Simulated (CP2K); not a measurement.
# C4H5Cl (SMILES C=C/C=C\Cl): PM3

What is the energy change on altering one bond length of C4H5Cl at PM3? 

The results are computed with CP2K 2026.2.

1 further run of the same task is left out (set aside as unsound or not needed).

## (1) Starting point

The species is C4H5Cl (10 atoms), meant as a singlet with charge 0. As SMILES, `C=C/C=C\Cl`. Geometry: relaxed at GFN2-xTB. This is one conformer, not always the lowest.

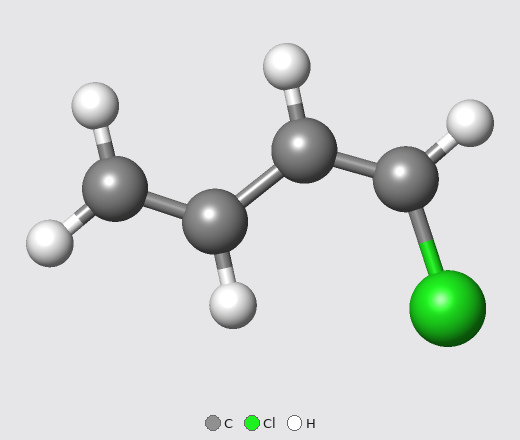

Viewed from a chosen angle; carbon grey, chlorine green, hydrogen white.

## (2) Energy and gradient at PM3

File molecule.xyz:

```xyz
10

C     -0.680850    -1.587810     0.690070
C     -0.253900    -0.658790    -0.159540
C      0.230030     0.634360     0.259400
C      0.671540     1.597320    -0.548120
Cl     0.744460     1.451910    -2.259210
H     -0.685550    -1.421340     1.754890
H     -1.034440    -2.546300     0.353110
H     -0.253610    -0.849380    -1.223650
H      0.232830     0.830480     1.323420
H      1.029470     2.549550    -0.190370
```

File molecule.inp:

```
&GLOBAL
    PROJECT molecule
    RUN_TYPE ENERGY_FORCE
    PRINT_LEVEL MEDIUM
&END

&FORCE_EVAL
    METHOD QUICKSTEP
    &DFT
        CHARGE 0
        MULTIPLICITY 1
        # Quickstep
        &QS
            METHOD PM3
            EPS_DEFAULT 1.0E-10
            &SE
                &COULOMB
                    CUTOFF [angstrom] 50
                    RC_RANGE [angstrom] 0
                &END
                &EXCHANGE
                    CUTOFF [angstrom] 50
                    RC_RANGE [angstrom] 0
                &END
            &END
        &END
        &POISSON
            PERIODIC NONE
            POISSON_SOLVER ANALYTIC
        &END
        &SCF
            SCF_GUESS ATOMIC
            EPS_SCF 1.0E-07
            MAX_SCF 40
            &OT ON
                MINIMIZER DIIS
                PRECONDITIONER FULL_ALL
            &END
            &OUTER_SCF
                EPS_SCF 1.0E-07
                MAX_SCF 5
            &END
        &END
        &PRINT
            &MOMENTS
                PERIODIC F
                REFERENCE COM
                MAX_MOMENT 1
            &END
            &MO_CUBES
                NLUMO 3
                NHOMO -1
                WRITE_CUBE F
            &END
            &HIRSHFELD OFF
            &END
        &END
    &END
    &SUBSYS
        # vacuum box
        &CELL
            ABC [angstrom] 12.1 15.1 14
            PERIODIC NONE
        &END
        &TOPOLOGY
            COORD_FILE_NAME molecule.xyz
            COORD_FILE_FORMAT XYZ
            &CENTER_COORDINATES
            &END
        &END
    &END
    &PRINT
        &FORCES ON
        &END
    &END
&END
```

The run is started by

```bash
$ OMP_NUM_THREADS=1 cp2k.psmp -i molecule.inp -o molecule.out
```

The program printed:

```text
CP2K| version string:                                       CP2K version 2026.2
[...]
 GLOBAL| Method name                                                        CP2K
[...]
 GLOBAL| Run type                                                   ENERGY_FORCE
[...]
                             - Atoms:                                         10
[...]
                             - Spherical basis functions:                     25
[...]
 Number of electrons:                                                         28
[...]
     1 OT DIIS     0.15E+00    0.0     0.32332046       -25.2297005786 -2.52E+01
[...]
    11 OT DIIS     0.15E+00    0.0     0.00000006       -31.8458444842 -7.72E-12
  *** SCF run converged in    11 steps ***
  Core-core repulsion energy [eV]:                           1853.31473337258035
  Core Hamiltonian energy [eV]:                             -1295.44759774680188
  Two-electron integral energy [eV]:                        -2848.87326824248748
  Electronic energy [eV]:                                   -2719.88423186804584
  Total energy [eV]:                                         -866.56949849546527
  Atomic reference energy [eV]:                               867.67709292801339
  Heat of formation [kcal/mol]:                                25.54173641378921
[...]
 SE_DIPOLE| Moment [Debye]          0.11635833       0.14105215      -0.97571423
 SE_DIPOLE| Derivative [a.u.]       0.00000000       0.00000000       0.00000000
 *** WARNING in qs_scf_post_se.F:140 :: Printing of MO cube files not ***
 *** implemented for Semi-Empirical method.                           ***
 ENERGY| Total FORCE_EVAL ( QS ) energy [hartree]            -31.845844484189278
 FORCES| Atomic forces [hartree/bohr]
 FORCES|   Atom     x               y               z               |f|
 FORCES|      1  2.59646277E-03  5.54462272E-03 -4.09147706E-04   6.13611129E-03
 FORCES|      2 -7.94046847E-04 -2.25070926E-03 -8.26468148E-04   2.52571815E-03
 FORCES|      3  1.58860569E-03  3.76003302E-03 -2.53445765E-03   4.80468437E-03
 FORCES|      4 -5.46607286E-04 -6.36500310E-03 -1.83677420E-02   1.94470046E-02
 FORCES|      5 -2.03788059E-03 -2.38948922E-03  1.14882832E-02   1.19097971E-02
 FORCES|      6 -1.30262912E-03 -1.72746909E-03  6.38995841E-03   6.74629977E-03
 FORCES|      7 -2.51342390E-03 -6.07546394E-03 -2.68924478E-04   6.58034059E-03
 FORCES|      8  1.57135696E-04 -1.39920982E-03 -1.15978431E-02   1.16829981E-02
 FORCES|      9 -3.39588850E-04  1.38789156E-03  1.09867080E-02   1.10792290E-02
 FORCES|     10  3.19197245E-03  9.51479713E-03  5.13963348E-03   1.12754550E-02
 FORCES| Sum     2.56739074E-16  5.27355937E-16 -4.19803081E-16
 FORCES| Total atomic force                                       7.21286256E-16
[...]
```

Run time: 1.5 s. Hardware: 1 thread of Intel Xeon 6975P-C (Granite Rapids), shared host; peak memory 0.19 GiB.

## (3) The distorted shape

File molecule.xyz:

```xyz
10

C     -0.680908    -1.549684     0.902939
C     -0.253958    -0.620664     0.053329
C      0.229972     0.672486     0.472269
C      0.671482     1.635446    -0.335251
Cl     0.744402     1.490036    -2.046341
H     -0.685608    -1.383214     1.967759
H     -1.034498    -2.508174     0.565979
H     -0.253610    -0.849380    -1.223650
H      0.232772     0.868606     1.536289
H      1.029412     2.587676     0.022499
```

File run.inp:

```
&GLOBAL
 PROJECT_NAME run
 RUN_TYPE ENERGY_FORCE
 PRINT_LEVEL MEDIUM
&END GLOBAL

&FORCE_EVAL
 METHOD Quickstep
 &DFT
  &QS
   METHOD PM3
   EPS_DEFAULT 1.0E-10
   &SE
    &COULOMB
     CUTOFF [angstrom] 50
     RC_RANGE [angstrom] 0
    &END COULOMB
    &EXCHANGE
     CUTOFF [angstrom] 50
     RC_RANGE [angstrom] 0
    &END EXCHANGE
   &END SE
  &END QS
  &POISSON
   PERIODIC NONE
   POISSON_SOLVER ANALYTIC
  &END POISSON
  ! SCF settings
  &SCF
   SCF_GUESS ATOMIC
   EPS_SCF 1.0E-07
   MAX_SCF 40
   &OT
    MINIMIZER DIIS
    PRECONDITIONER FULL_ALL
   &END OT
   &OUTER_SCF
    EPS_SCF 1.0E-07
    MAX_SCF 5
   &END OUTER_SCF
  &END SCF
  &PRINT
   &MOMENTS
    PERIODIC F
    REFERENCE COM
    MAX_MOMENT 1
   &END MOMENTS
   &MO_CUBES
    NLUMO 3
    NHOMO -1
    WRITE_CUBE F
   &END MO_CUBES
   &HIRSHFELD OFF
   &END HIRSHFELD
  &END PRINT
 &END DFT
 &SUBSYS
  &CELL
   ABC 12.1 15.1 14
   PERIODIC NONE
  &END CELL
  &TOPOLOGY
   COORD_FILE_NAME molecule.xyz
   COORD_FILE_FORMAT XYZ
   &CENTER_COORDINATES
   &END CENTER_COORDINATES
  &END TOPOLOGY
 &END SUBSYS
 ! extra output
 &PRINT
  &FORCES ON
  &END FORCES
 &END PRINT
&END FORCE_EVAL
```

The run is started by

```bash
$ OMP_NUM_THREADS=1 cp2k.psmp run.inp > run.out
```

The program printed:

```text
CP2K| version string:                                       CP2K version 2026.2
[...]
 GLOBAL| Method name                                                        CP2K
[...]
 GLOBAL| Run type                                                   ENERGY_FORCE
[...]
                             - Atoms:                                         10
[...]
                             - Spherical basis functions:                     25
[...]
 Number of electrons:                                                         28
[...]
     1 OT DIIS     0.15E+00    0.0     0.32239594       -25.2767962143 -2.53E+01
[...]
    11 OT DIIS     0.15E+00    0.0     0.00000006       -31.8299745899 -4.92E-12
  *** SCF run converged in    11 steps ***
  Core-core repulsion energy [eV]:                           1844.31083975081128
  Core Hamiltonian energy [eV]:                             -1294.13266273580166
  Two-electron integral energy [eV]:                        -2832.63166744807904
  Electronic energy [eV]:                                   -2710.44849645984141
  Total energy [eV]:                                         -866.13765670903001
  Atomic reference energy [eV]:                               867.67709292801339
  Heat of formation [kcal/mol]:                                35.50024537470319
[...]
 SE_DIPOLE| Moment [Debye]          0.10861874       0.13849142      -0.88218473
 SE_DIPOLE| Derivative [a.u.]       0.00000000       0.00000000       0.00000000
 *** WARNING in qs_scf_post_se.F:140 :: Printing of MO cube files not ***
 *** implemented for Semi-Empirical method.                           ***
 ENERGY| Total FORCE_EVAL ( QS ) energy [hartree]            -31.829974589857045
 FORCES| Atomic forces [hartree/bohr]
 FORCES|   Atom     x               y               z               |f|
 FORCES|      1  3.45319351E-03  6.63590308E-03 -6.50017314E-03   9.91019707E-03
 FORCES|      2 -8.64727627E-04 -1.52481448E-02 -7.23324560E-02   7.39272471E-02
 FORCES|      3  5.84152337E-04  3.24541969E-04 -7.60645048E-03   7.63574818E-03
 FORCES|      4 -6.67432721E-04 -6.61022106E-03 -1.80644925E-02   1.92475032E-02
 FORCES|      5 -2.17693488E-03 -2.75581136E-03  1.13874178E-02   1.19166617E-02
 FORCES|      6 -1.23916214E-03 -1.57794629E-03  6.35784828E-03   6.66690873E-03
 FORCES|      7 -2.35178679E-03 -5.68198023E-03 -3.53224418E-04   6.15959154E-03
 FORCES|      8  4.56178341E-04  1.41379550E-02  7.10459395E-02   7.24404265E-02
 FORCES|      9 -3.97641860E-04  1.24446948E-03  1.09958407E-02   1.10731809E-02
 FORCES|     10  3.20416182E-03  9.53123416E-03  5.06975025E-03   1.12611476E-02
 FORCES| Sum    -1.59594560E-16  1.36002321E-15  1.66533454E-16
 FORCES| Total atomic force                                       1.37944443E-15
[...]
```

Wall time 1.3 s (1 thread of Intel Xeon 6975P-C (Granite Rapids), shared host); peak memory 0.19 GiB.

## (4) Outcome

Level: PM3.

```
                                                         quantity          value
                                        first shape: total energy   -31.84584 Eh
                                       first shape: dipole moment         0.99 D
           first shape: heat of formation at this unrelaxed shape  25.5 kcal/mol
                            first shape: largest force on an atom     1.000 eV/Å
                                    distorted shape: total energy   -31.82997 Eh
                                   distorted shape: dipole moment         0.90 D
       distorted shape: heat of formation at this unrelaxed shape  35.5 kcal/mol
                        distorted shape: largest force on an atom     3.801 eV/Å
energy change with the C2–H8 bond stretched from 1.081 to 1.297 Å       0.432 eV
```

**Reading.** With the C2–H8 bond stretched from 1.081 to 1.297 Å the energy rises by 0.43 eV (10.0 kcal/mol). The first shape isn't relaxed at this level, so the change isn't measured from a minimum. The largest force (first shape) is 1.00 eV/Å: the shape isn't a stationary point for this species at this level.
